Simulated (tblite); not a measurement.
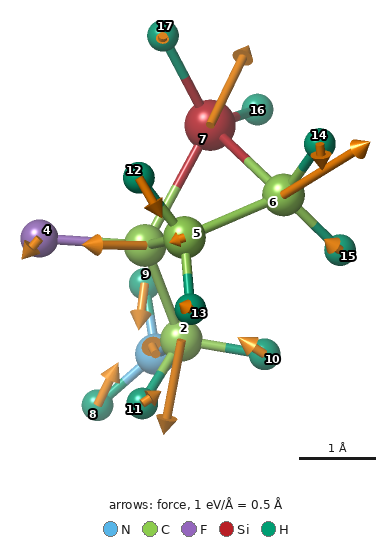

Starting geometry of C₄H₁₀FNSi with the computed forces as orange arrows. The picture is a ball-and-stick view, seen from a free direction.

Level of theory: GFN2-xTB geometry optimisation, gas phase (tblite). 

What follows when this structure is relaxed?

It isn't relaxed: the largest force vector, on a C atom, is 3.39 eV/Å. The final displacements have little in common with the starting forces (cosine between the two patterns 0.20). After 75 geometry steps the energy has fallen by 95.0 kJ/mol. An H atom moves most after the best rigid fit: 1.02 Å. Largest moves by element: H 1.02 Å, C 0.44 Å, N 0.31 Å, F 0.23 Å, Si 0.22 Å. Near-neighbour distances that change, for instance: C–Si 1.836 → 1.936 Å, C–Si 1.847 → 1.912 Å, C–C 1.471 → 1.530 Å, C–H 1.127 → 1.089 Å. Among the angles between lasting bonds that change: C–C–C 90.8° → 99.7°, C–Si–H 109.7° → 117.1°, C–C–H 115.7° → 108.4°. Among other motions, torsion angles change about C–N by about 45°, C–Si by about 25°, C–C by about 25°. Cost: 1.5 s on 1 thread of Intel(R) Xeon(R) Processor @ 2.50GHz, on a shared host.
